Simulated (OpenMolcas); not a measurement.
# A workflow on PH2 (SMILES [PH2])

We compute a single-point energy (UHF/pcseg-0), then a single-point energy (CASSCF(3,3)/pcseg-0), then a single-point energy (CASPT2(3,3)/pcseg-0), then the energy (SC-NEVPT2(3,3)/pcseg-0), then a single-point energy (MRCI(3,3)/pcseg-0) of PH2. 

Program for the calculation: OpenMolcas 26.06.

### 1 Starting point

PH2: 3 atoms, total charge 0, spin state doublet. SMILES: `[PH2]`. The P1–H2 distance was set to 2.436 Å, away from the relaxed value. At this shape a bond of the SMILES string is far longer than usual.

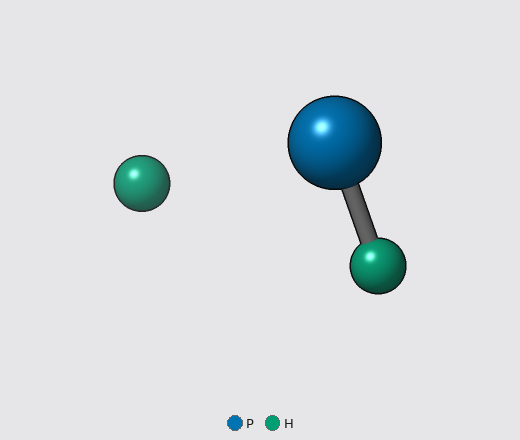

Viewed from a chosen angle; phosphorus blue, hydrogen teal.

### 2 A single-point energy at UHF/pcseg-0 (run 1)

File step1.input:

```
* H2P Hartree-Fock
>>> EXPORT MOLCAS_PRINT=2

&GATEWAY
  BasLib = $CurrDir
  Coord
  3
  angstrom
  P        0.816685      -1.300315       0.312874
  H        0.111510       1.027360       0.172420
  H       -0.323765      -1.722185      -0.364906
  Basis = pcseg-0
  Group = NoSym

&SEWARD

&SCF
  UHF
  Spin = 2
  Scramble = 0.25
  PrOrbitals = 1 1
```

The basis set pcseg-0 is read from a file made from the Basis Set Exchange's data (not shown).

On the command line:

```sh
$ export MOLCAS_MEM=1860
$ pymolcas step1.input > step1.log
```

The log of the run:

```text
--- Start Module: gateway ---
[...]
--- Stop Module: gateway /rc=_RC_ALL_IS_WELL_ ---
--- Start Module: seward ---
[...]
      Basis functions           17
--- Stop Module: seward /rc=_RC_ALL_IS_WELL_ ---
--- Start Module: scf ---
[...]
       Convergence after  33 Iterations
[...]
::    Total SCF energy                               -341.3243538912
[...]
      Total spin, S                                     0.8209707263
[...]
      Total electronic charge=   17.000000
      Total            charge=   -0.000000
[...]
      Dipole Moment (debye):
      Origin of the operator (angstrom)=    0.7603   -1.2421    0.2879
                   X= -7.9799E-01               Y= -6.5745E-01               Z= -5.1324E-01           Total=  1.1543E+00
      Quadrupole Moment (debye*angstrom):
[...]
--- Stop Module: scf /rc=_RC_ALL_IS_WELL_ ---
[...]
```

It took 2.1 s on 1 thread of Arm Neoverse V1, shared host; peak memory 0.37 GiB.

### 3 A single-point energy at CASSCF(3,3)/pcseg-0 (run 2)

File step2.inp:

```
>>> EXPORT MOLCAS_PRINT=2

&GATEWAY
 BASLIB = $CurrDir
 COORD
 3
 angstrom
 P        0.816685      -1.300315       0.312874
 H        0.111510       1.027360       0.172420
 H       -0.323765      -1.722185      -0.364906
 BASIS = pcseg-0
 GROUP = NoSym

&SEWARD

&RASSCF
 FILEORB = $CurrDir/step1.UnaOrb
 SPIN = 2
 NACTEL = 3 0 0
 INACTIVE = 7
 RAS2 = 3
 ORBLISTING = Nothing
```

The basis set pcseg-0 is read from a file made from the Basis Set Exchange's data (not shown).

On the command line:

```sh
$ export MOLCAS_MEM=1860
$ pymolcas step2.inp > step2.log
```

The log of the run:

```text
--- Start Module: gateway ---
[...]
--- Stop Module: gateway /rc=_RC_ALL_IS_WELL_ ---
--- Start Module: seward ---
[...]
      Basis functions           17
--- Stop Module: seward /rc=_RC_ALL_IS_WELL_ ---
--- Start Module: rasscf ---
[...]
      Number of active orbitals                  3
[...]
      Spin quantum number                      0.5
[...]
      Active orbitals                            3
[...]
      Number of CSFs                             8
[...]
      Number of root(s) required                 1
[...]
      Convergence after  9 iterations
[...]
      printout of CI-coefficients larger than  0.05 for root  1
      energy=    -341.359715
      conf/sym  111     Coeff  Weight
             1  2u0  -0.90346 0.81625
             4  udu   0.18052 0.03259
             6  uud   0.10423 0.01086
             8  0u2  -0.37457 0.14030
      Natural orbitals and occupation numbers for root  1
      sym 1:   1.675944   1.000000   0.324056
      ************************************************************************************************************************
      *                                                    Final results                                                     *
[...]
::    RASSCF root number  1 Total energy:   -341.35971496
[...]
      Total electronic charge=   17.000000
      Total            charge=   -0.000000
[...]
      Dipole Moment (debye):
      Origin of the operator (angstrom)=    0.7603   -1.2421    0.2879
                   X= -8.1630E-01               Y= -6.2111E-01               Z= -5.1949E-01           Total=  1.1498E+00
      Quadrupole Moment (debye*angstrom):
[...]
--- Stop Module: rasscf /rc=_RC_ALL_IS_WELL_ ---
[...]
```

Wall time 1.8 s (1 thread of Arm Neoverse V1, shared host); peak memory 0.37 GiB.

### 4 A single-point energy at CASPT2(3,3)/pcseg-0 (run 3)

File step3.inp:

```
* H2P CASPT2
&gateway
baslib=$CurrDir
coord
3
angstrom
P        0.816685      -1.300315       0.312874
H        0.111510       1.027360       0.172420
H       -0.323765      -1.722185      -0.364906
basis=pcseg-0
group=NoSym
&seward
&rasscf
fileorb=$CurrDir/step2.RasOrb
spin=2
nactel=3 0 0
inactive=7
ras2=3
orblisting=Nothing
&caspt2
imaginary=0.1
frozen=5
```

The basis set pcseg-0 is read from a file made from the Basis Set Exchange's data (not shown).

On the command line:

```sh
$ export MOLCAS_MEM=1860
$ pymolcas step3.inp > step3.log
```

The log of the run:

```text
--- Start Module: gateway ---
[...]
--- Stop Module: gateway /rc=_RC_ALL_IS_WELL_ ---
[...]
      Basis functions           17
[...]
--- Start Module: rasscf ---
[...]
      Number of active orbitals                  3
[...]
      Spin quantum number                      0.5
[...]
      Active orbitals                            3
[...]
      Number of CSFs                             8
[...]
      Number of root(s) required                 1
[...]
      Convergence after  4 iterations
[...]
      printout of CI-coefficients larger than  0.05 for root  1
      energy=    -341.359715
      conf/sym  111     Coeff  Weight
             1  2u0  -0.90346 0.81625
             4  udu   0.18052 0.03259
             6  uud   0.10423 0.01086
             8  0u2  -0.37457 0.14030
      Natural orbitals and occupation numbers for root  1
      sym 1:   1.675944   1.000000   0.324056
      ************************************************************************************************************************
      *                                                    Final results                                                     *
[...]
::    RASSCF root number  1 Total energy:   -341.35971496
[...]
      Total electronic charge=   17.000000
      Total            charge=   -0.000000
[...]
      Dipole Moment (debye):
      Origin of the operator (angstrom)=    0.7603   -1.2421    0.2879
                   X= -8.1629E-01               Y= -6.2109E-01               Z= -5.1948E-01           Total=  1.1498E+00
      Quadrupole Moment (debye*angstrom):
[...]
--- Stop Module: rasscf /rc=_RC_ALL_IS_WELL_ ---
--- Start Module: caspt2 ---
[...]
 ###    WARNING: User changed nr of frozen orbitals.                         ###
 ###############################################################################
[...]
      E2 (Variational):          -0.0346460424
      Total energy:            -341.3943610070
[...]
      Reference weight:           0.98325
[...]
::    CASPT2 Root  1     Total energy:   -341.39436101
[...]
--- Stop Module: caspt2 /rc=_RC_ALL_IS_WELL_ ---
[...]
```

It took 1.8 s on 1 thread of Arm Neoverse V1, shared host; peak memory 0.37 GiB.

### 5 A single-point energy at SC-NEVPT2(3,3)/pcseg-0 (run 4)

File step4.inp:

```
>>> EXPORT MOLCAS_PRINT=2

&GATEWAY
  BASLIB
  $CurrDir
  COORD
  3
  angstrom
  P        0.816685      -1.300315       0.312874
  H        0.111510       1.027360       0.172420
  H       -0.323765      -1.722185      -0.364906
  BASIS
  pcseg-0
  GROUP
  NoSym

&SEWARD

&RASSCF
  FILEORB
  $CurrDir/step2.RasOrb
  SPIN
  2
  NACTEL
  3 0 0
  INACTIVE
  7
  RAS2
  3
  ORBLISTING
  Nothing

&CASPT2
  SC-NEVPT2
  FROZEN
  5
```

The basis set pcseg-0 is read from a file made from the Basis Set Exchange's data (not shown).

On the command line:

```sh
$ export MOLCAS_MEM=1860
$ pymolcas step4.inp > step4.log
```

The log of the run:

```text
--- Start Module: gateway ---
[...]
--- Stop Module: gateway /rc=_RC_ALL_IS_WELL_ ---
[...]
      Basis functions           17
[...]
--- Start Module: rasscf ---
[...]
      Number of active orbitals                  3
[...]
      Spin quantum number                      0.5
[...]
      Active orbitals                            3
[...]
      Number of CSFs                             8
[...]
      Number of root(s) required                 1
[...]
      Convergence after  4 iterations
[...]
      printout of CI-coefficients larger than  0.05 for root  1
      energy=    -341.359715
      conf/sym  111     Coeff  Weight
             1  2u0  -0.90346 0.81625
             4  udu   0.18052 0.03259
             6  uud   0.10423 0.01086
             8  0u2  -0.37457 0.14030
      Natural orbitals and occupation numbers for root  1
      sym 1:   1.675944   1.000000   0.324056
      ************************************************************************************************************************
      *                                                    Final results                                                     *
[...]
::    RASSCF root number  1 Total energy:   -341.35971496
[...]
      Total electronic charge=   17.000000
      Total            charge=   -0.000000
[...]
      Dipole Moment (debye):
      Origin of the operator (angstrom)=    0.7603   -1.2421    0.2879
                   X= -8.1629E-01               Y= -6.2109E-01               Z= -5.1948E-01           Total=  1.1498E+00
      Quadrupole Moment (debye*angstrom):
[...]
--- Stop Module: rasscf /rc=_RC_ALL_IS_WELL_ ---
--- Start Module: caspt2 ---
[...]
 ###    WARNING: User changed nr of frozen orbitals.                         ###
 ###############################################################################
[...]
      E2 (Variational):          -0.0344150748
[...]
      E2 (Variational):          -0.0343795068
      Total energy:            -341.3940944715
[...]
      Reference weight:           0.98326
[...]
::    SC-NEVPT2 Root  1     Total energy:   -341.39409447
[...]
--- Stop Module: caspt2 /rc=_RC_ALL_IS_WELL_ ---
[...]
```

Run time: 1.8 s. Hardware: 1 thread of Arm Neoverse V1, shared host; peak memory 0.37 GiB.

### 6 The energy at MRCI(3,3)/pcseg-0 (run 5)

File step5.inp:

```
* H2P MRCI
>>> EXPORT MOLCAS_PRINT=2

&GATEWAY
 BasLib
 $CurrDir
 Coord
 3
 angstrom
 P        0.816685      -1.300315       0.312874
 H        0.111510       1.027360       0.172420
 H       -0.323765      -1.722185      -0.364906
 Basis
 pcseg-0
 Group
 NoSym

&SEWARD

&RASSCF
 FileOrb
 $CurrDir/step2.RasOrb
 Spin
 2
 Nactel
 3 0 0
 Inactive
 7
 Ras2
 3
 OrbListing
 Nothing

&MOTRA
 LumOrb
 Frozen
 5

&GUGA
 Electrons
 7
 Spin
 2
 Inactive
 2
 Active
 3
 CIAll
 1

&MRCI
 SDCI
```

The basis set pcseg-0 is read from a file made from the Basis Set Exchange's data (not shown).

On the command line:

```sh
$ export MOLCAS_MEM=1860
$ pymolcas step5.inp > step5.log
```

The log of the run:

```text
--- Start Module: gateway ---
[...]
--- Stop Module: gateway /rc=_RC_ALL_IS_WELL_ ---
[...]
      Basis functions           17
[...]
      Number of active orbitals                  3
[...]
      Spin quantum number                      0.5
[...]
      Active orbitals                            3
[...]
      Number of CSFs                             8
[...]
      Number of root(s) required                 1
[...]
      Convergence after  4 iterations
[...]
      printout of CI-coefficients larger than  0.05 for root  1
      energy=    -341.359715
      conf/sym  111     Coeff  Weight
             1  2u0  -0.90346 0.81625
             4  udu   0.18052 0.03259
             6  uud   0.10423 0.01086
             8  0u2  -0.37457 0.14030
      Natural orbitals and occupation numbers for root  1
      sym 1:   1.675944   1.000000   0.324056
      ************************************************************************************************************************
      *                                                    Final results                                                     *
[...]
::    RASSCF root number  1 Total energy:   -341.35971496
[...]
      Dipole Moment (debye):
      Origin of the operator (angstrom)=    0.7603   -1.2421    0.2879
                   X= -8.1629E-01               Y= -6.2109E-01               Z= -5.1948E-01           Total=  1.1498E+00
      Quadrupole Moment (debye*angstrom):
[...]
      *** WARNING: Default frozen orbitals is overwritten by user input.
      *** Default values:   5
[...]
--- Start Module: guga ---
[...]
--- Stop Module: guga /rc=_RC_ALL_IS_WELL_ ---
--- Start Module: mrci ---
[...]
       (But an ACPF correction will be computed)
       USE THE DEFAULT ACPF G-VALUE GFAC=  0.28571428571428570
[...]
                      CI ENERGY:  -341.40484362
[...]
                ACPF CORRECTION:    -0.00099541
[...]
      Total electronic charge=   17.000000
      Total            charge=   -0.000000
[...]
     ACPF CORRECTION:     -0.00099541
[...]
  CI State   1     Total energy:   -341.40484362     QDav:     -0.00140598     QACPF:     -0.00099541
[...]
--- Stop Module: mrci /rc=_RC_ALL_IS_WELL_ ---
[...]
```

Run time: 1.9 s. Hardware: 1 thread of Arm Neoverse V1, shared host; peak memory 0.37 GiB.

### 7 Results

```
                                                     quantity          value
                             run 1, UHF/pcseg-0: total energy  -341.32435 Eh
                            run 1, UHF/pcseg-0: dipole moment         1.15 D
       run 1, UHF/pcseg-0: HOMO energy (highest over α and β)      -10.00 eV
        run 1, UHF/pcseg-0: LUMO energy (lowest over α and β)        0.74 eV
                                     run 1, UHF/pcseg-0: ⟨S²⟩          1.495
                     run 2, CASSCF(3,3)/pcseg-0: total energy  -341.35971 Eh
   run 2, CASSCF(3,3)/pcseg-0: dipole moment (CASSCF density)         1.15 D
                     run 3, CASPT2(3,3)/pcseg-0: total energy  -341.39436 Eh
   run 3, CASPT2(3,3)/pcseg-0: dipole moment (CASSCF density)         1.15 D
                  run 4, SC-NEVPT2(3,3)/pcseg-0: total energy  -341.39409 Eh
run 4, SC-NEVPT2(3,3)/pcseg-0: dipole moment (CASSCF density)         1.15 D
                       run 5, MRCI(3,3)/pcseg-0: total energy  -341.40484 Eh
     run 5, MRCI(3,3)/pcseg-0: dipole moment (CASSCF density)         1.15 D
```

⟨S²⟩ (run 1, UHF/pcseg-0) is 1.49 where a pure doublet has 0.75: the reference is spin-contaminated. The run (run 1, UHF/pcseg-0) may have ended on a state above the lowest. Mulliken charges (run 3, CASPT2(3,3)/pcseg-0) of the CASSCF density run from -0.04 on H2 to +0.07 on P1. Mulliken charges (run 4, SC-NEVPT2(3,3)/pcseg-0) of the CASSCF density run from -0.04 on H2 to +0.07 on P1. Mulliken charges (run 5, MRCI(3,3)/pcseg-0) of the CASSCF density run from -0.04 on H2 to +0.07 on P1; they depend strongly on the basis.
